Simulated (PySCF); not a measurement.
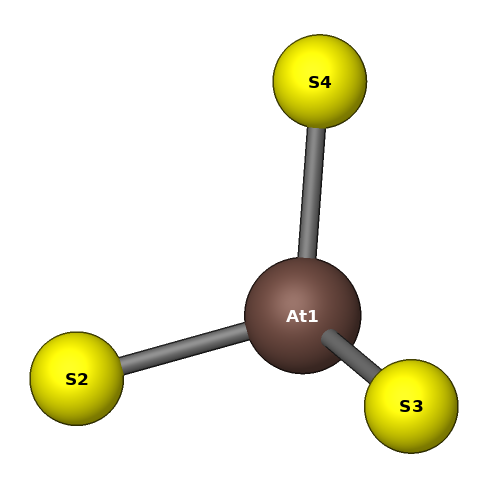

The questions are on atomic polar tensor charges. The species has charge −1 and is a spin singlet. Computed geometry: PBE0/def2-SVPD with core potentials optimisation. Method: RKS-based PBE0, At def2-SVPD with ECP60, S def2-SVPD; scalar-relativistic core potentials; density fitting (PySCF 2.14.0).

Give the atomic polar tensor charges atom by atom.

```json
{"atom": "At1", "value (e)": "1.12"}
{"atom": "S2", "value (e)": "−0.71"}
{"atom": "S3", "value (e)": "−0.71"}
{"atom": "S4", "value (e)": "−0.71"}
```

Cost: the PySCF run behind this (4 atoms in its input) took 59 s of wall time on 4 threads (processor not recorded).
